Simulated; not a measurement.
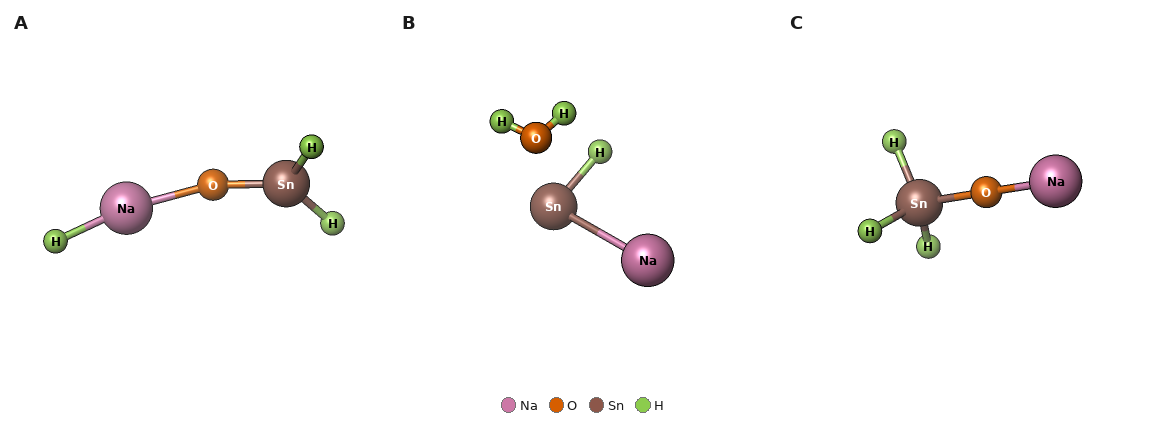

3 stationary structures of one formula. Geometries: PBE0-D4/def2-TZVP. Electronic energies: RHF-CCSD(T) (frozen core)/def2-TZVPP, without zero-point energy. No frequency run is at hand to confirm each as a minimum.

**Which structure is the most stable?**

C is lowest; B lies 13.0 kcal/mol above it (C1), A lies 63.1 kcal/mol above it.

Run times: 3 timed runs behind this (CCSD(T)/def2-TZVPP; inputs of 6 atoms) took 51 to 61 s of wall time each, on 2 threads of Arm Neoverse V2. The hosts were shared with other jobs. The program was a development build.
